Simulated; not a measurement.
# Minibands of MgI2/CdBr2 superlattices, part 3 of 4

How do the layer thicknesses change the gap of MgI2/CdBr2? The crystals are MgI2 1T layers and CdBr2 1T layers, on a common net of side 4.0 Å (-3.9 % and +0.0 % against typed lattice constants near PBE's). Layer spacings come from each crystal relaxed along the normal on that net, and the joins take the mean spacing. The stacks are then relaxed. The first steps treat the bulk crystals alone. r2SCAN has lattice constants of its own, so the true strain differs.

r2SCAN+D3(BJ) DFT, plane waves, PAW files (the session's first sound run).

So far, gap on path (eV): step 3 (the bulk crystal and its band edges, strain -0.0385, crystal MgI2 1T layers) 4.03; step 5 (the bulk crystal and its band edges, strain 0, crystal CdBr2 1T layers) 3.49.

## Step 7: Band edges of the superlattice, atomic layers of each crystal 3×3

This step: r2SCAN DFT, plane waves, PAW files.

The band edges of this cell are searched, off the mesh as well. The next step's energy window follows from its gap.

input.yaml

```yaml
crystal:
  lattice:
    - [4.0, 0.0, 0.0]
    - [-2.0, 3.4641016151, 0.0]
    - [0.0, 0.0, 13.3152371427]
  atoms:
    - { symbol: I, position: [0.3333333333, 0.6666666667, 0.0] }
    - { symbol: Mg, position: [0.0, 0.0, 0.1290529424] }
    - { symbol: I, position: [0.6666666667, 0.3333333333, 0.2581058848] }
    - { symbol: Br, position: [0.3333333333, 0.6666666667, 0.5120192797] }
    - { symbol: Cd, position: [0.0, 0.0, 0.6290529424] }
    - { symbol: Br, position: [0.6666666667, 0.3333333333, 0.746086605] }
kpoints:
  mp_grid: { grid: [8, 8, 2] }
  band_path: { path: [VBM, CBM], npoints: 24 }
scf:
  occupations: { method: fixed }
  max_iter: 120
hamiltonian:
  xc: r2scan
output:
  eigenvalues: true
  write_potential: true
  write_density: true
  volumetric_format: npy
  elf: true
```

Command:

```sh
$ dft run input.yaml --threads 4 --pin off --max-ram 10240MiB --backend cpu --events-out ev --progress --plain --runs-dir out
```

Numbers of over 12 decimals in the logs are rounded to 6 here.

Output:

```text
[...]
Crystal: 6 atoms, lattice volume = 184.501 Å³
Basis set: ecut = 500 eV, 4711 PW (Γ), exchange–correlation on 120×120×400 points (64 copies of the dense FFT grid, shifted against one another)
Bands: 47, of which v1, the nominal top of the filled ones, is band 39 counted from 1 (38 counted from 0)
Symmetry: 12 space group operations
[...]
k-points: 20 of 128
[...]
SCF iter   1: F=—  HF=-30843.088492 eV  |F-HF|=—  |Δ(HF+E_count)|=         —  Δρ=4.69e-3  dr2=6.19e-2  dr2_τ=2.28e-2  ethr=1.77e-3  ⟨swp⟩=6.1  Hψ=3157  notcnv=0  defer=118
[...]
SCF iter   7: F=-30843.132731 eV  HF=-30843.132730 eV  |F-HF|=1.40e-8  |Δ(HF+E_count)|=   2.42e-7  Δρ=7.14e-6  dr2=8.16e-8  dr2_τ=7.89e-9  ethr=1.28e-10  ⟨swp⟩=14.5  Hψ=5842  notcnv=0
SCF 1 converged in 7 iterations: F = -30843.132731 eV  dr2 = 8.16e-8
[...]
SCF converged after 7 iterations
Free energy (F): -30843.132731 eV
[...]
Internal energy: -30843.132731 eV  (E = F + TS)
E sigma→0 (E₀):  -30843.132731 eV
Fermi energy:    5.130121 eV
[...]
--- Band table (eV; the first three rows and the last of 20) ---
  k-point 0: bands = [... 35 lower, 4.8510, 4.8510, 5.1290, 5.1290, 7.8897, 9.9769, 10.6154, 10.8982, ... 4 higher]
  k-point 1: bands = [... 35 lower, 4.8496, 4.8496, 5.1301, 5.1301, 8.0762, 9.8561, 10.5803, 10.8986, ... 4 higher]
  k-point 2: bands = [... 35 lower, 4.4312, 4.5269, 4.6496, 5.0491, 8.3298, 10.5285, 10.8680, 11.5034, ... 4 higher]
  k-point 19: bands = [... 35 lower, 3.4195, 3.5644, 3.8944, 4.0811, 8.8507, 9.8979, 11.6017, 11.8361, ... 4 higher]
```

Elapsed: 5.8 s, on 4 threads of AMD EPYC 9R45, shared host; peak memory 1 GiB; 22 s of CPU time.

Numbers from this step:

```
free energy         : -30843.1327 eV
gap on the k-mesh   : 2.760 eV
gap on path         : 2.760 eV, by band count; negative where bands overlap
edge places on path : 0, 0.2359 1/A along the path
```

The electronic bands at the labelled points (eV, zero at the Fermi level (highest filled level under fixed occupations); v1 is the highest filled band, c1 the lowest empty one):

```csv
point,v4,v3,v2,v1,c1,c2,c3,c4
VBM,-0.28,-0.28,0.00,0.00,2.95,4.73,5.45,5.77
CBM,-0.28,-0.28,0.00,0.00,2.76,4.85,5.49,5.77
```

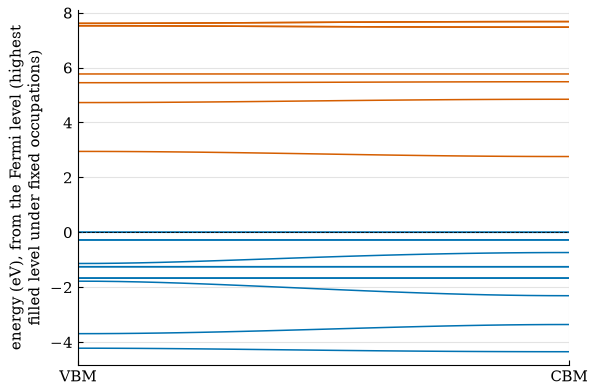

Electronic bands along the path; lines of filled and empty bands in two colours.

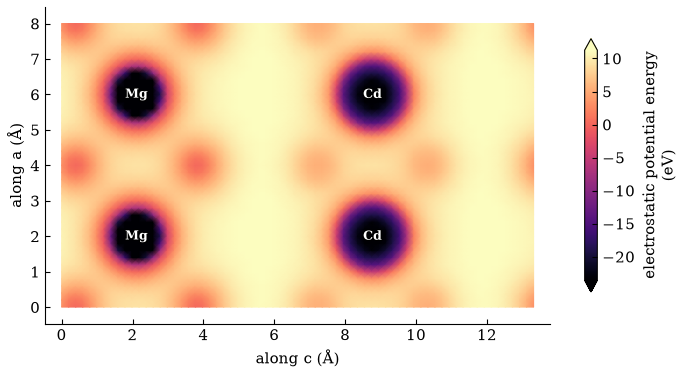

Electrostatic potential energy in the ca plane at fractional y = 0.000, with atoms of Mg and Cd within 0.2 Å of it. With pseudopotentials it is smooth inside the atoms' cores, unlike the true potential. The map starts off the cell's origin, so that atoms lie inside it.

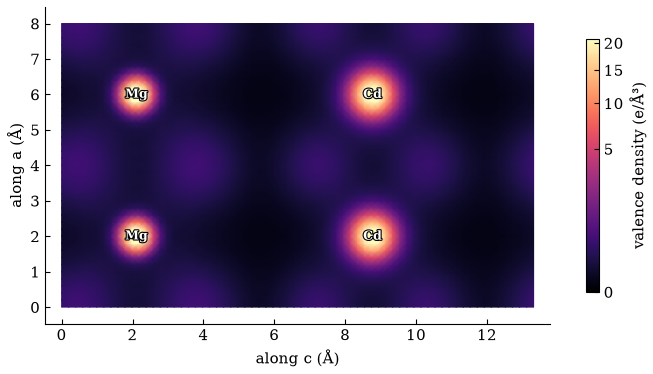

Valence density in the ca plane at fractional y = 0.000, with atoms of Mg and Cd within 0.2 Å of it. It is the smooth field of the valence electrons, not physical close to the nuclei. The map starts off the cell's origin, so that atoms lie inside it. The colour scale is stretched toward low values.

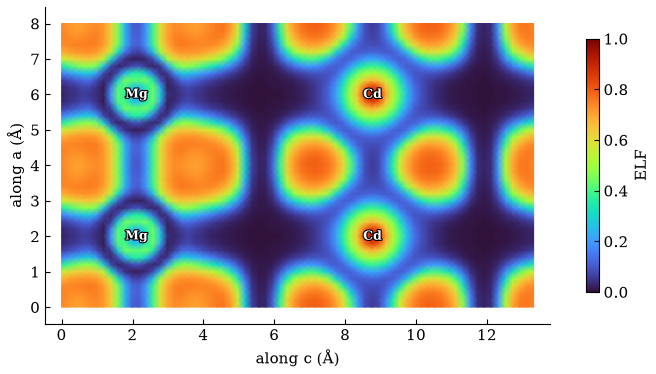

ELF in the ca plane at fractional y = 0.000, with atoms of Mg and Cd within 0.2 Å of it. It is the smooth field of the valence electrons, not physical close to the nuclei. The map starts off the cell's origin, so that atoms lie inside it.

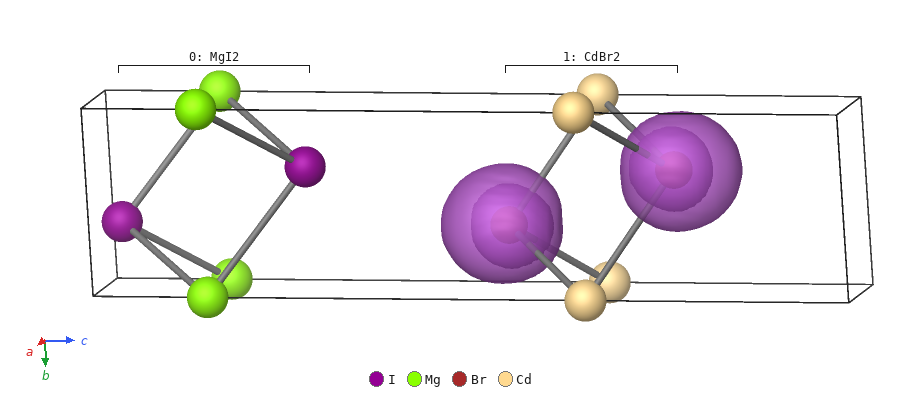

Surface of ELF = 0.84.

The searched edges give 2.76 eV, as on the mesh.

## Step 8: Minibands and complex bands along the stacking, atomic layers of each crystal 3×3, gap between the searched band edges 2.75962 eV

This step: r2SCAN DFT, plane waves, PAW files; complex bands by layer matching along the plane's normal.

The whole cell is now the period, so open channels are minibands and Im kz is the decay through the stack.

input.yaml: that of step 7 with these lines changed.

```diff
@@ -14,3 +14,2 @@
   mp_grid: { grid: [8, 8, 2] }
-  band_path: { path: [VBM, CBM], npoints: 24 }
 scf:
@@ -22,5 +21,6 @@
   eigenvalues: true
-  write_potential: true
-  write_density: true
-  volumetric_format: npy
-  elf: true
+  transmission:
+    leads: [[0, 0]]
+    kpoints: [[0.0, 0.0], [0.5, 0.0]]
+    e_range: [-1.5, 4.26]
+    de: 0.08
```

Output:

```text
[...]
Crystal: 6 atoms, lattice volume = 184.501 Å³
Basis set: ecut = 500 eV, 4711 PW (Γ), exchange–correlation on 120×120×400 points (64 copies of the dense FFT grid, shifted against one another)
Bands: 47, of which v1, the nominal top of the filled ones, is band 39 counted from 1 (38 counted from 0)
Symmetry: 12 space group operations
[...]
k-points: 20 of 128
[...]
SCF iter   1: F=—  HF=-30843.088492 eV  |F-HF|=—  |Δ(HF+E_count)|=         —  Δρ=4.69e-3  dr2=6.19e-2  dr2_τ=2.28e-2  ethr=1.77e-3  ⟨swp⟩=6.1  Hψ=3157  notcnv=0  defer=118
[...]
SCF iter   7: F=-30843.132731 eV  HF=-30843.132730 eV  |F-HF|=1.40e-8  |Δ(HF+E_count)|=   2.42e-7  Δρ=7.14e-6  dr2=8.16e-8  dr2_τ=7.89e-9  ethr=1.28e-10  ⟨swp⟩=14.5  Hψ=5842  notcnv=0
SCF 1 converged in 7 iterations: F = -30843.132731 eV  dr2 = 8.16e-8
[...]
transmission: 21 of 42 steps passed
transmission: 42 of 42 steps passed
SCF converged after 7 iterations
Free energy (F): -30843.132731 eV
[...]
Internal energy: -30843.132731 eV  (E = F + TS)
E sigma→0 (E₀):  -30843.132731 eV
Fermi energy:    5.130121 eV
[...]
--- Band table (eV; the first three rows and the last of 20) ---
  k-point 0: bands = [... 35 lower, 4.8510, 4.8510, 5.1290, 5.1290, 7.8897, 9.9769, 10.6154, 10.8982, ... 4 higher]
  k-point 1: bands = [... 35 lower, 4.8496, 4.8496, 5.1301, 5.1301, 8.0762, 9.8561, 10.5803, 10.8986, ... 4 higher]
  k-point 2: bands = [... 35 lower, 4.4312, 4.5269, 4.6496, 5.0491, 8.3298, 10.5285, 10.8680, 11.5034, ... 4 higher]
  k-point 19: bands = [... 35 lower, 3.4195, 3.5644, 3.8944, 4.0811, 8.8507, 9.8979, 11.6017, 11.8361, ... 4 higher]
--- Transmission ---
  basis      : 151 plane waves across, 21 finite elements along
  points     : 2, as listed
  energies   : 73 from -1.500000 to 4.260000 eV about the Fermi level, 0.080000 eV apart; the leads are filled to 1.379811 eV, and channels, transmission and decay are at 1.380000 eV
  crystal 0  : I2Mg1Br2Cd1, at the sites [0, 0], period 13.3152 Å: whole cells are its period
    offset         : up to 0.0000 Å between an atom of the period and one for which it stands
    channels       : 0.000000e0 a spin
    conductance    : none, the energies end too early or step too widely for 300 K: set another output.transmission.e_range or a lower de, or, where they end at an eighth of basis.ecutwfc, a higher one
    slowest decay  : 0.2453 /Å at (0.0000, 0.0000)
```

The job ended after 7.8 s (4 threads; peak memory 1.2 GiB; 26 s of CPU time).

This step gave:

| Quantity | Value |
| --- | --- |
| decay constant at the filling level, zone centre | 0.2453 Å⁻¹ |
| decay constant at the filling level, slowest listed point | 0.2453 Å⁻¹ |

Lower lead, k parallel (0, 0); values up to 1.353 1/Å, a degenerate pair printed once or twice; energies at which all values exceed this have no row. The Im kz of the slowest decaying states by energy, zero at the highest filled level on the SCF mesh:

```csv
energy (eV),decay 1 (Å⁻¹),decay 2 (Å⁻¹),decay 3 (Å⁻¹),decay 4 (Å⁻¹)
-1.500,0.0703,0.539,1.30,-
-1.020,0.548,1.26,-,-
-0.460,0.136,0.491,1.22,-
0.020,0.203,0.330,1.17,-
0.500,0.234,0.656,1.13,1.31
0.980,0.247,0.746,1.08,1.26
1.460,0.244,0.797,1.03,1.21
2.020,0.217,0.832,0.969,1.14
2.500,0.153,0.851,0.913,1.09
2.980,0.0610,0.851,0.865,1.02
3.460,0.177,0.782,0.894,0.938
4.020,0.192,0.690,0.878,-
```

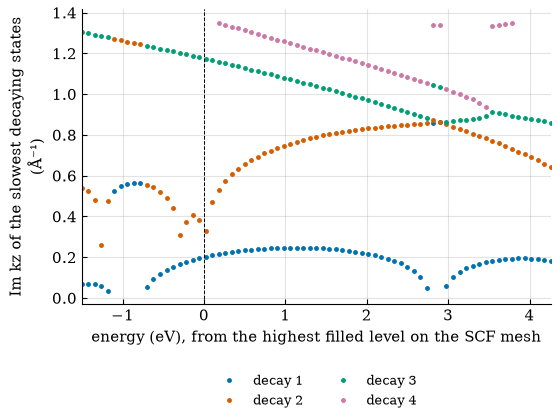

Im kz of the slowest decaying states against energy.

Lower lead, k parallel (0.5, 0); values up to 1.353 1/Å, a degenerate pair printed once or twice; energies at which all values exceed this have no row. Table of Im kz of the slowest decaying states by energy, zero at the highest filled level on the SCF mesh:

```csv
energy (eV),decay 1 (Å⁻¹),decay 2 (Å⁻¹),decay 3 (Å⁻¹),decay 4 (Å⁻¹)
-1.500,0.161,0.179,-,-
-1.020,0.183,0.226,1.32,-
-0.460,0.308,0.315,1.22,-
0.020,0.348,0.464,1.15,-
0.500,0.367,0.532,1.09,-
0.980,0.374,0.572,1.03,-
1.460,0.369,0.595,0.964,-
2.020,0.35,0.608,0.890,-
2.500,0.318,0.611,0.823,-
2.980,0.252,0.607,0.752,-
3.460,0.228,0.237,0.597,0.674
4.020,0.113,0.273,0.565,0.578
```

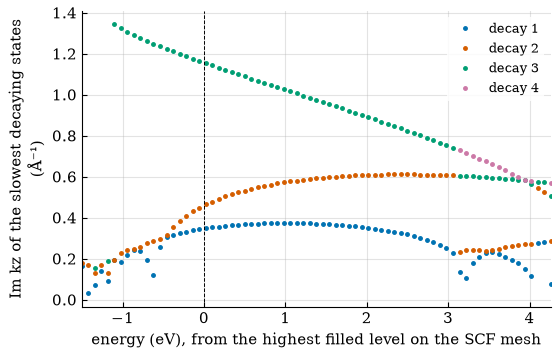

Im kz of the slowest decaying states, plotted against energy.

At the listed wavevectors the last open channel is at -0.78 eV and the next at +2.82 eV on the grid, wider than the gap, since narrow bands can fall between grid energies. At +1.38 eV, the grid energy nearest the filling level (the middle of the gap on the SCF mesh), the slowest state at the listed wavevectors decays with κ = 0.245 Å⁻¹, its amplitude falling by e over 4.1 Å.

## Step 9: Relaxation, stack MgI2 3 / CdBr2 9, atomic layers of each crystal 3×9

This step: r2SCAN+D3(BJ) DFT, plane waves, PAW files.

System of this step: MgI2 (3) / CdBr2 (9). The cell holds 12 atoms: 2 I, 1 Mg, 6 Br and 3 Cd. Its edges and angles: a = 4.000 Å, b = 4.000 Å, c = 25.878 Å, α = 90.0°, β = 90.0°, γ = 120.0°. Regions: 0: MgI2, 3 atoms (2 I and 1 Mg); 1: CdBr2, 9 atoms (6 Br and 3 Cd). The structure's axis is c.

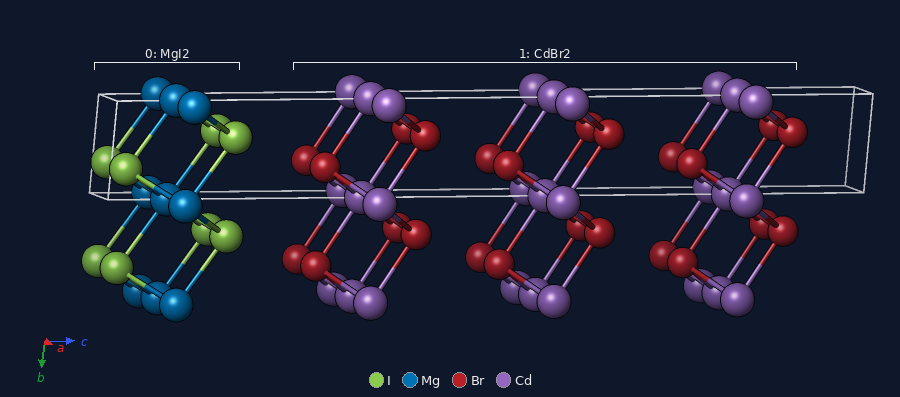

The cell of this step (iodine green, magnesium blue, bromine red, cadmium purple). 2×2×1 cells are drawn. Some periodic images of atoms are drawn too.

The stack is relaxed at a fixed cell, since the spacings at the joins were only estimated. The total length stays as laid.

input.yaml

```yaml
crystal:
  lattice:
    - [4.0, 0.0, 0.0]
    - [-2.0, 3.4641016151, 0.0]
    - [0.0, 0.0, 25.8783117467]
  atoms:
    - { symbol: I, position: [0.3333333333, 0.6666666667, 0.0] }
    - { symbol: Mg, position: [0.0, 0.0, 0.0664019565] }
    - { symbol: I, position: [0.6666666667, 0.3333333333, 0.1328039131] }
    - { symbol: Br, position: [0.3333333333, 0.6666666667, 0.2634506531] }
    - { symbol: Cd, position: [0.0, 0.0, 0.3236682974] }
    - { symbol: Br, position: [0.6666666667, 0.3333333333, 0.3838859417] }
    - { symbol: Br, position: [0.3333333333, 0.6666666667, 0.5061843122] }
    - { symbol: Cd, position: [0.0, 0.0, 0.5664019565] }
    - { symbol: Br, position: [0.6666666667, 0.3333333333, 0.6266196008] }
    - { symbol: Br, position: [0.3333333333, 0.6666666667, 0.7489179714] }
    - { symbol: Cd, position: [0.0, 0.0, 0.8091356157] }
    - { symbol: Br, position: [0.6666666667, 0.3333333333, 0.86935326] }
kpoints:
  mp_grid: { grid: [8, 8, 2] }
scf:
  occupations: { method: fixed }
  max_iter: 120
hamiltonian:
  xc: r2scan
  dispersion: d3bj
output:
  eigenvalues: false
  forces: true
relax:
  f_tol: 0.02
  max_steps: 40
```

Output:

```text
[...]
Crystal: 12 atoms, lattice volume = 358.580 Å³
Basis set: ecut = 500 eV, 9161 PW (Γ), exchange–correlation on 120×120×768 points (64 copies of the dense FFT grid, shifted against one another)
Bands: 88, of which v1, the nominal top of the filled ones, is band 73 counted from 1 (72 counted from 0)
Symmetry: 12 space group operations
[...]
k-points: 20 of 128
[...]
SCF iter   1: F=—  HF=-58558.873938 eV  |F-HF|=—  |Δ(HF+E_count)|=         —  Δρ=4.84e-3  dr2=1.45e-1  dr2_τ=6.25e-2  ethr=1.77e-3  ⟨swp⟩=5.8  Hψ=5575  notcnv=0  defer=254
[...]
SCF iter   6: F=-58558.926248 eV  HF=-58558.926249 eV  |F-HF|=2.41e-7  |Δ(HF+E_count)|=   3.81e-6  Δρ=2.66e-5  dr2=2.21e-6  dr2_τ=9.36e-8  ethr=6.85e-9  ⟨swp⟩=5.0  Hψ=6383  notcnv=0
SCF 1 converged in 6 iterations: F = -58558.926248 eV  dr2 = 2.21e-6
[...]
relax step   1: F+E_penalty+E_count = -58558.92624847 eV  Δ(F+E_penalty+E_count) = +0.000e0 eV  max|allowed force component| = 3.940e-3 eV/Å  Δτ_max = 0.0000 Å  (6 SCF iters, dr2 threshold 1.00e-5 eV, accepted)
[...]
SCF iter   3: F=-58558.926249 eV  HF=-58558.926249 eV  |F-HF|=9.94e-8  |Δ(HF+E_count)|=   3.70e-7  Δρ=4.46e-6  dr2=9.75e-8  dr2_τ=2.82e-9  ethr=6.85e-11  ⟨swp⟩=5.0  Hψ=5771  notcnv=0
SCF 2 converged in 3 iterations: F = -58558.926249 eV  dr2 = 9.75e-8
relax step   2: F+E_penalty+E_count = -58558.92624935 eV  Δ(F+E_penalty+E_count) = -8.790e-7 eV  max|allowed force component| = 4.067e-3 eV/Å  Δτ_max = 0.0000 Å  (3 SCF iters, accepted)
[...]
SCF iter   2: F=-58558.926249 eV  HF=-58558.926249 eV  |F-HF|=4.60e-8  |Δ(HF+E_count)|=   6.39e-8  Δρ=2.97e-6  dr2=4.50e-8  dr2_τ=9.08e-10  ethr=6.65e-11  ⟨swp⟩=4.0  Hψ=4462  notcnv=0
SCF 3 converged in 2 iterations: F = -58558.926249 eV  dr2 = 4.50e-8
SCF converged after 2 iterations
Free energy (F): -58558.926249 eV
[...]
Internal energy: -58558.926249 eV  (E = F + TS)
E sigma→0 (E₀):  -58558.926249 eV
Fermi energy:    5.022863 eV
[...]
--- Forces (eV/Å), atoms counted from 1 ---
  atom   1  I     -0.00000000     0.00000000     0.00409579
  atom   2  Mg     0.00000000     0.00000000     0.00000000
  atom   3  I     -0.00000000    -0.00000000    -0.00409579
  atom   4  Br     0.00000000     0.00000000    -0.00240955
  atom   5  Cd     0.00000000     0.00000000     0.00371285
  atom   6  Br    -0.00000000    -0.00000000    -0.00084839
  atom   7  Br     0.00000000     0.00000000     0.00042672
  atom   8  Cd     0.00000000     0.00000000     0.00000000
  atom   9  Br    -0.00000000    -0.00000000    -0.00042672
  atom  10  Br     0.00000000     0.00000000     0.00084839
  atom  11  Cd    -0.00000000    -0.00000000    -0.00371285
  atom  12  Br     0.00000000    -0.00000000     0.00240955
  max |Σ_I F_I| component: 7.17e-17 eV/Å
--- Relaxed structure (2 steps of the walk, 2 accepted, 0 SCFs on fresh bases) ---
  F+E_penalty+E_count = -58558.92624935 eV   max|allowed force component| = 4.067e-3 eV/Å
  atoms:
    - { symbol: I, position: [0.333333, 0.666667, -1.6666670358637482e-11] }
    - { symbol: Mg, position: [0.0, 0.0, 0.066402] }
    - { symbol: I, position: [0.666667, 0.333333, 0.132804] }
    - { symbol: Br, position: [0.333333, 0.666667, 0.263451] }
    - { symbol: Cd, position: [0.0, 0.0, 0.323668] }
    - { symbol: Br, position: [0.666667, 0.333333, 0.383886] }
    - { symbol: Br, position: [0.333333, 0.666667, 0.506184] }
    - { symbol: Cd, position: [0.0, 0.0, 0.566402] }
    - { symbol: Br, position: [0.666667, 0.333333, 0.626620] }
    - { symbol: Br, position: [0.333333, 0.666667, 0.748918] }
    - { symbol: Cd, position: [0.0, 0.0, 0.809136] }
    - { symbol: Br, position: [0.666667, 0.333333, 0.869353] }
[...]
```

Elapsed: 9.8 s, on 4 threads; peak memory 2.1 GiB; 38 s of CPU time.

Hardly anything moved in the relaxation; the energy changed by under 0.2 meV an atom.

Numbers from this step:

```yaml
free_energy: -58558.9262 eV
fermi_energy: 5.023 eV
```

The largest force component on a free atom ends at 0.0041 eV/Å.

[end of part 3 of 4]

[Logs are printed without paths, hosts, clocks, repeated set-up lines and the standing remarks that a program may print on its own settings, such as how far it seeks lower states.]

[Hosts, paths, dates, database ids (printed as entryN), source tags and the programs' standing remarks are cut or masked in the printed files.]
